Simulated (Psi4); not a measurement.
# DSD-PBEP86/def2-TZVPP (density fitting for correlation) run of SiH2O (oxosilane)

What is the vertical ionisation energy of SiH2O (oxosilane) at DSD-PBEP86/def2-TZVPP (density fitting for correlation)? 

The calculation is run with Psi4 1.11.

## 1. The system as given

SiH2O: 4 atoms, total charge 0, spin state singlet. As SMILES, `O=[SiH2]`. The shape is that of a PBE0-D4/def2-TZVP optimisation.

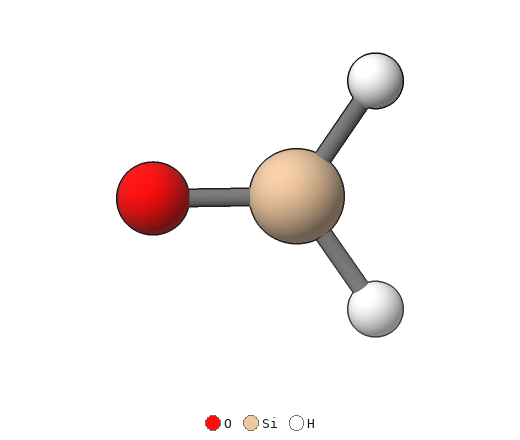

Viewed from a chosen angle; oxygen red, silicon light orange, hydrogen white.

## 2. The energy at DSD-PBEP86/def2-TZVPP (density fitting for correlation)

File job.json:

```json
{
 "schema_name": "qcschema_input",
 "schema_version": 1,
 "molecule": {
  "schema_name": "qcschema_molecule",
  "schema_version": 2,
  "symbols": ["O", "Si", "H", "H"],
  "geometry": [-0.53517044, 0.78140175, 2.77695254, -0.01266117, 0.01851932, 0.06595144, 0.83129052, -2.54357136, -0.71091497, -0.28345892, 1.7436503, -2.13217799],
  "molecular_charge": 0,
  "molecular_multiplicity": 1,
  "fix_symmetry": "c1"
 },
 "driver": "energy",
 "model": {
  "method": "dsd-pbep86",
  "basis": "def2-TZVPP"
 },
 "keywords": {
  "puream": true,
  "e_convergence": 1e-09,
  "d_convergence": 1e-08,
  "scf_type": "pk",
  "dft_radial_points": 99,
  "dft_spherical_points": 590,
  "num_frozen_docc": 6
 }
}
```

On the command line:

```
$ psi4 --qcschema job.json -n 1 --memory 2200MB
```

stdout:

```text
[...]
  Running in c1 symmetry.
[...]
  Nuclear repulsion =   52.484790023665980
[...]
  Multiplicity = 1
[...]
  Nalpha       = 12
  Nbeta        = 12
[...]
    Number of basis functions: 101
[...]
   @RKS iter   1:  -365.18231752951641   -5.58954e-01   6.68966e-03 DIIS/ADIIS
[...]
   @RKS iter  11:  -365.36376624734709   -1.08002e-12   2.11917e-09 DIIS
[...]
    Orbital Energies [Eh]
    ---------------------
    Doubly Occupied:
       1A    -67.886819     2A    -20.016893     3A     -5.876721
       4A     -4.070497     5A     -4.065346     6A     -4.064822
       7A     -1.140443     8A     -0.645537     9A     -0.502028
      10A     -0.469713    11A     -0.412842    12A     -0.394617
[...]
  @RKS Final Energy:  -365.36376624734709
   => Energetics <=
    Nuclear Repulsion Energy =             52.4847900236659797
    One-Electron Energy =                -610.4945353726665189
    Two-Electron Energy =                 201.2355959477244483
    DFT Exchange-Correlation Energy =      -8.5896168460709799
    Empirical Dispersion Energy =           0.0000000000000000
    VV10 Nonlocal Energy =                  0.0000000000000000
    Total Energy =                       -365.3637662473470868
[...]
 Multipole Moments:
 ------------------------------------------------------------------------------------
     Multipole            Electronic (a.u.)      Nuclear  (a.u.)        Total (a.u.)
 ------------------------------------------------------------------------------------
 L = 1.  Multiply by 2.5417464519 to convert [e a0] to [Debye]
 Dipole X            :         -0.1549797            0.4532372            0.2982576
 Dipole Y            :          0.2263421           -0.6618064           -0.4354642
 Dipole Z            :          0.8049108           -2.3521705           -1.5472597
 Magnitude           :                                                    1.6348086
[...]
```

The result, in JSON:

```text
{
 "driver": "energy",
 "model": {
  "method": "dsd-pbep86",
  "basis": "def2-TZVPP"
 },
 "success": true,
 "return_result": -365.5571024034657,
 "properties": {
  "calcinfo_nbasis": 101,
  "calcinfo_nmo": 101,
  "calcinfo_nalpha": 12,
  "calcinfo_nbeta": 12,
  "calcinfo_natom": 4,
  "nuclear_repulsion_energy": 52.48479002366598,
  "return_energy": -365.5571024034657,
  "scf_one_electron_energy": -610.4945353726665,
  "scf_two_electron_energy": 201.23559594772445,
  "scf_xc_energy": -8.58961684607098,
  "scf_dipole_moment": [0.2982575529306828, -0.43546423087956565, -1.5472596910860652],
  "scf_total_energy": -365.3637662473471,
  "scf_iterations": 11
 }
}
```

Wall time 17 s (1 thread of Intel Xeon Platinum 8259CL at 2.50GHz (Skylake/Cascade Lake), shared host); peak memory 0.97 GiB.

## 3. The doublet cation

File h2osi.in:

```
memory 2200 mb

molecule system {
  1 2
  O
  Si 1 1.515752
  H 2 1.485479 1 124.04596
  H 2 1.485583 3 111.91136 1 -179.99635
  units angstrom
  symmetry c1
  no_reorient
  no_com
}

set globals {
  basis def2-TZVPP
  reference uks
  puream true
  e_convergence 1e-09
  d_convergence 1e-08
  scf_type pk
  dft_radial_points 99
  dft_spherical_points 590
  num_frozen_docc 6
  maxiter 100
}

energy('dsd-pbep86')
```

On the command line:

```
$ psi4 -i h2osi.in -o h2osi.out -n 1
```

h2osi.out:

```text
[...]
  Running in c1 symmetry.
[...]
  Nuclear repulsion =   52.484779902490381
[...]
  Multiplicity = 2
[...]
  Nalpha       = 12
  Nbeta        = 11
[...]
    Number of basis functions: 101
[...]
   @UKS iter   1:  -364.72844861389154   -1.05086e-01   6.29505e-03 ADIIS/DIIS
[...]
   @UKS iter  15:  -365.00480272200298   -1.33014e-11   7.32675e-09 DIIS
[...]
   @S^2 Observed:                7.589859423E-01
[...]
    Orbital Energies [Eh]
    ---------------------
    Alpha Occupied:
       1A    -68.190767     2A    -20.435603     3A     -6.181493
       4A     -4.373916     5A     -4.371013     6A     -4.368473
       7A     -1.580888     8A     -0.940415     9A     -0.905115
      10A     -0.828032    11A     -0.816053    12A     -0.727566
    Alpha Virtual:
      13A     -0.261832    14A     -0.179634    15A     -0.118332
      16A     -0.058894    17A     -0.014888    18A      0.010452
      19A      0.013966    20A      0.042260    21A      0.062967
      22A      0.125529    23A      0.149875    24A      0.182525
      25A      0.235619    26A      0.295532    27A      0.373614
[...]
  @UKS Final Energy:  -365.00480272200298
   => Energetics <=
    Nuclear Repulsion Energy =             52.4847799024903807
    One-Electron Energy =                -602.6300739776688715
    Two-Electron Energy =                 193.6399066357341212
    DFT Exchange-Correlation Energy =      -8.4994152825585871
    Empirical Dispersion Energy =           0.0000000000000000
    VV10 Nonlocal Energy =                  0.0000000000000000
    Total Energy =                       -365.0048027220029780
[...]
 Multipole Moments:
 ------------------------------------------------------------------------------------
     Multipole            Electronic (a.u.)      Nuclear  (a.u.)        Total (a.u.)
 ------------------------------------------------------------------------------------
 L = 1.  Multiply by 2.5417464519 to convert [e a0] to [Debye]
 Dipole X            :         -0.0001010            0.0000787           -0.0000223
 Dipole Y            :         -0.0001363            0.0001198           -0.0000165
 Dipole Z            :         -1.1813607            2.4851800            1.3038193
 Magnitude           :                                                    1.3038193
[...]
```

Run time: 29 s. Hardware: 1 thread of Intel Xeon Platinum 8259CL at 2.50GHz (Skylake/Cascade Lake), shared host; peak memory 0.97 GiB.

## 4. What came out

At DSD-PBEP86/def2-TZVPP (density fitting for correlation), 6 core orbitals frozen:

```
                                                                quantity          value
                                             singlet SiH2O: total energy  -365.55710 Eh
                        singlet SiH2O: HOMO energy (SCF part's orbitals)      -10.74 eV
                        singlet SiH2O: LUMO energy (SCF part's orbitals)       -0.28 eV
                      singlet SiH2O: HOMO–LUMO gap (SCF part's orbitals)       10.46 eV
                                            doublet cation: total energy  -365.15401 Eh
doublet cation: HOMO energy (SCF part's orbitals) (highest over α and β)      -19.80 eV
 doublet cation: LUMO energy (SCF part's orbitals) (lowest over α and β)       -9.18 eV
                                                    doublet cation: ⟨S²⟩          0.759
                      vertical ionisation energy (to the doublet cation)      10.969 eV
```

**Reading.** Removing an electron at fixed nuclei costs 10.97 eV (253 kcal/mol). The negative HOMO energy of the first species, 10.74 eV, lies 0.23 eV below that difference.
